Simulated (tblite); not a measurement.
## Frequency calculation of C2H9NO3Si3

The run: frequency calculation of C2H9NO3Si3. Method and program: GFN2-xTB harmonic vibrations, gas phase (tblite 0.8.0).

It belongs to a series of runs on one base structure; here: H on Si replaced by CH=NMe.

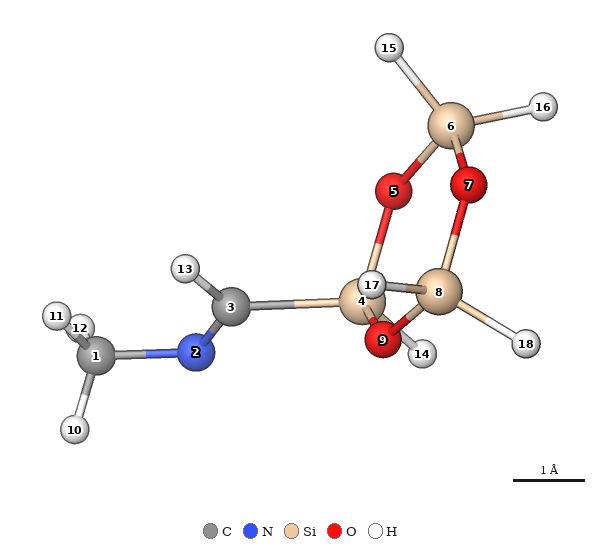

Figure 1. The input geometry (ball-and-stick view, seen at a tilt; atoms are numbered from 1 in the order of the input). Bond lengths as drawn: C–H 1.09 to 1.11 Å, C–N 1.26 to 1.43 Å, C–Si 1.88 Å, H–Si 1.45 Å and O–Si 1.63 Å.

### Input file
```
{"job": {"kind": "ir", "xc": "GFN2-xTB", "basis": "xTB"}, "charge": 0, "multiplicity": 1}
C     -3.793442    -0.270142     0.029262
N     -2.543499    -0.150897    -0.652790
C     -1.464712    -0.114390    -0.008171
Si     0.195706     0.036278    -0.881442
O      0.910174     1.401217    -0.348508
Si     2.367443     1.649615     0.327886
O      3.086889     0.213048     0.572794
Si     2.583079    -1.299686     0.258744
O      1.103941    -1.233723    -0.412392
H     -4.295537    -1.165029    -0.341056
H     -3.698684    -0.325035     1.123510
H     -4.409692     0.588173    -0.241639
H     -1.473551    -0.174853     1.097815
H      0.206576     0.072608    -2.332269
H      2.118632     2.235152     1.635081
H      3.183873     2.364860    -0.637993
H      2.423687    -1.975934     1.536187
H      3.490358    -1.844944    -0.736675
```

The first line tells a small driver script what to run in tblite; the rest is the geometry in Å.

Run on 1 CPU thread, shared host.

Launched with:
```bash
OMP_NUM_THREADS=1 python <driver script> task.json out
```

### The program's output
```
mode    cm-1     km/mol
  1      38.6      0.45
  2      38.8      1.13
  3      72.7      2.90
  4     108.6      7.38
  5     112.7      1.42
  6     164.1     14.25
  7     199.3     12.70
  8     212.9      7.42
  9     257.7      4.95
 10     264.9     21.15
 11     311.8     47.50
 12     393.4     27.29
 13     437.1      0.22
 14     578.6      0.02
 15     580.5      0.53
 16     582.8      0.47
 17     603.3    231.93
 18     615.6     13.80
 19     630.9     59.94
 20     636.8     26.74
 21     637.5      5.92
 22     694.3    321.42
 23     765.7    538.46
 24     778.0     62.00
 25     782.8    225.89
 26     795.7     71.73
 27     818.2    208.75
 28     854.4     53.79
 29     938.5     11.65
 30    1032.5    563.74
 31    1041.7    383.22
 32    1047.5    673.19
 33    1077.5      0.31
 34    1128.9      2.61
 35    1314.3     20.24
 36    1383.0      0.11
 37    1454.2      3.06
 38    1469.0     22.18
 39    1727.7     19.13
 40    2326.0     26.37
 41    2333.7    631.16
 42    2346.8    198.15
 43    2350.5    119.96
 44    2365.4    385.75
 45    2730.4    120.26
 46    2871.1     83.77
 47    2984.3     15.69
 48    3000.4     24.48
```

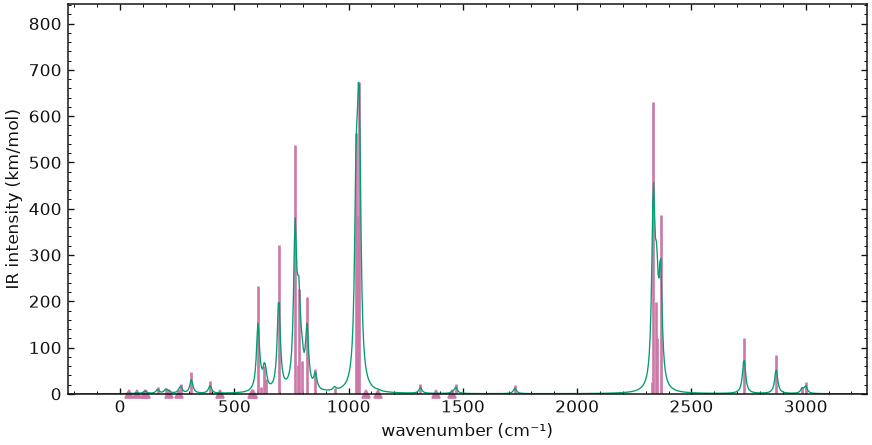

Figure 2. Harmonic infrared spectrum, unscaled: sticks (degenerate modes added up, dark ones marked on the axis) with a Lorentzian envelope of 16 cm⁻¹ full width, scaled to the tallest stick. 48 modes from 39 to 3000 cm⁻¹, none imaginary. The strongest line is at 1048 cm⁻¹ (673 km/mol).

### Summary

| quantity | value |
| --- | --- |
| outcome | converged |
| total energy | −802.3272 eV |
| zero-point energy | 71.3230 kcal/mol |
| wall time | 0.75 s |
| peak memory | 0.18 GiB |

Hardware: one thread of Arm Neoverse V2. The machine was shared with other jobs.
